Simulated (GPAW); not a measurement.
# Deformation density of BaZrO₃

BaZrO₃ in the cubic space group Pm3̄m, with a = 4.224 Å. The map shows the electron density less that of free, spherical, neutral atoms set at the same places, in a plane through a Zr atom and its nearest O neighbour. It comes from a PBE density from GPAW (a 550 eV cutoff and 5 × 5 × 5 k-points). The geometry is the one relaxed with PBE. Green marks more electrons than in the free atoms, pink fewer; grey discs hide the 0.65 Å about each nucleus in or near the plane.

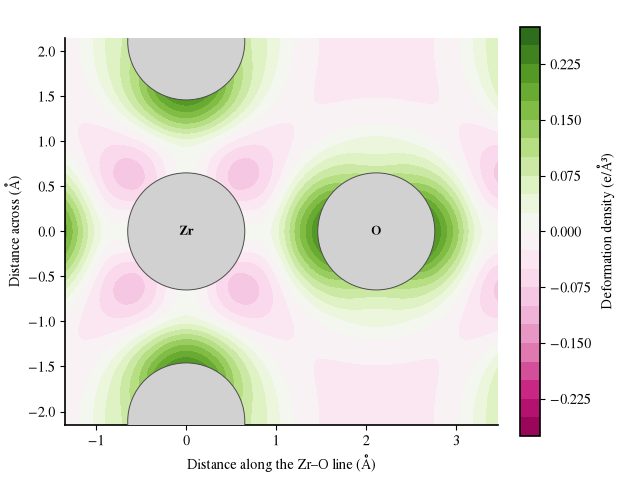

Zr and O are 2.11 Å apart. Halfway between them the deformation density is 0.059 e/Å³. Summed over the region nearest to each atom, the charges are O −0.28 e, Ba +0.28 e and Zr +0.55 e (positive: electrons lost). In the whole cell, more than half an ångström from the nuclei, the deformation density runs from −0.122 to 0.272 e/Å³.

Unless a measurement is named, the values are calculated.

Run time: 7.1 s on 4 MPI ranks of Arm Neoverse V2, shared host (GPAW, SCF and density, PBE, BaZrO3, 5 atoms, k-mesh 5×5×5, cutoff 550 eV).
